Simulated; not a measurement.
# C2H10SeSi: the cost of one run

Computed with an electronic-structure code, Gaussian basis. Level: PBE0-D4, def2-SVP first, then def2-TZVP.

152 further runs of the same task are left out: 152 set aside as unsound or not needed. Runs told in other sessions of the task aren't counted.

**1. The starting structure**

The guess: 14 atoms, charge 0, spin multiplicity 1.

Atoms are counted from 1 here; the program's logs count them from 0.

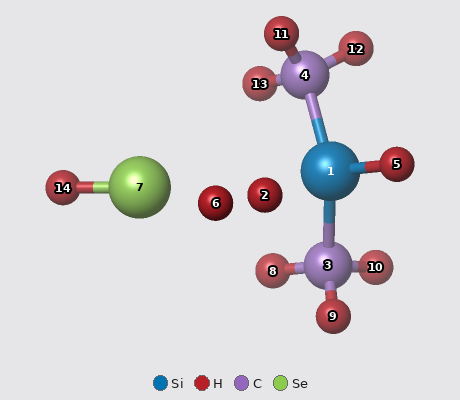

As it starts; silicon blue, hydrogen red, carbon purple, selenium green; atoms are numbered from 1 in the order of the file.

Coordinates:

```
Si    0.4818   -0.2846   -0.7186
H     1.8056    0.3514    0.6399
C    -0.2456   -1.8391    0.0651
C    -0.6536    1.0757   -1.3635
H     1.6382   -0.5261   -1.5948
H     1.8987    0.7374    1.4481
Se   -0.1234    1.1749    2.1423
H    -0.9796   -1.5745    0.8224
H     0.5223   -2.4357    0.5518
H    -0.7334   -2.4614   -0.6818
H    -0.1582    2.0432   -1.3256
H    -0.9549    0.8893   -2.3922
H    -1.5471    1.1522   -0.7481
H    -0.9508    1.6973    3.1549
```

Distances that are to change: Si1–Se7 3.27 Å, H2–H6 0.90 Å, Si1–H2 2.00 Å, H6–Se7 2.18 Å.

**2. Relaxing the guess with the reacting distances held**

The input, hold/in.yaml:

```yaml
crystal:
  periodic: [false, false, false]
  atoms:
    - {symbol: Si, position_ang: [0.481800, -0.284600, -0.718600]}
    - {symbol: H, position_ang: [1.805600, 0.351400, 0.639900]}
    - {symbol: C, position_ang: [-0.245600, -1.839100, 0.065100]}
    - {symbol: C, position_ang: [-0.653600, 1.075700, -1.363500]}
    - {symbol: H, position_ang: [1.638200, -0.526100, -1.594800]}
    - {symbol: H, position_ang: [1.898700, 0.737400, 1.448100]}
    - {symbol: Se, position_ang: [-0.123400, 1.174900, 2.142300]}
    - {symbol: H, position_ang: [-0.979600, -1.574500, 0.822400]}
    - {symbol: H, position_ang: [0.522300, -2.435700, 0.551800]}
    - {symbol: H, position_ang: [-0.733400, -2.461400, -0.681800]}
    - {symbol: H, position_ang: [-0.158200, 2.043200, -1.325600]}
    - {symbol: H, position_ang: [-0.954900, 0.889300, -2.392200]}
    - {symbol: H, position_ang: [-1.547100, 1.152200, -0.748100]}
    - {symbol: H, position_ang: [-0.950800, 1.697300, 3.154900]}
basis:
  gaussian: {orbitals: def2-SVP}
hamiltonian: {xc: pbe0, dispersion: d4}
relax: {f_tol: 0.04, max_steps: 150, escape_saddle: false, constraints: [{distance: [0, 6]}, {distance: [1, 5]}, {distance: [0, 1]}, {distance: [5, 6]}]}
```

Started as:

```console
dft run in.yaml --threads 8 --pin off --events-out ev --progress --plain --max-ram 19148MiB
```

**Question.** How long does this run take on 8 threads of Intel Xeon 6975P-C, shared host?

About 14 s.
